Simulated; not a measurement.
# Layer-resolved density of states of 1T-PtSSe monolayer

The density of states of 1T-PtSSe monolayer, projected onto the atoms of each layer (PBE-D3(BJ), 18 × 18 k-points in the plane). Symbols along the top name the layers, the dashed line is the valence edge. The brightest or darkest 1 % of values share one colour.

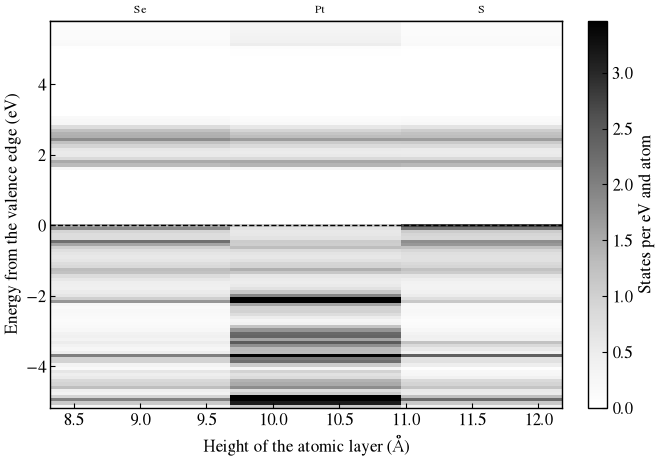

On this mesh of k-points the gap is 1.54 eV, and no layer has states in it. In the top 1 eV of the valence band the S layer at 11.6 Å has the most states per atom (1.30 per eV), in the lowest 1 eV of the conduction band the Se layer at 9.0 Å (0.93). Spin–orbit coupling is left out. Whether such a sheet can be made isn't tested here.

Unless a measurement is named, the values are calculated.

Measured cost: 9.8 s on 2 threads of Intel Xeon 6975P-C (Granite Rapids), shared host (SCF, bands and DOS, PBE-D3(BJ), PtSeS, 3 atoms, k-mesh 18×18×1, cutoff 420 eV).
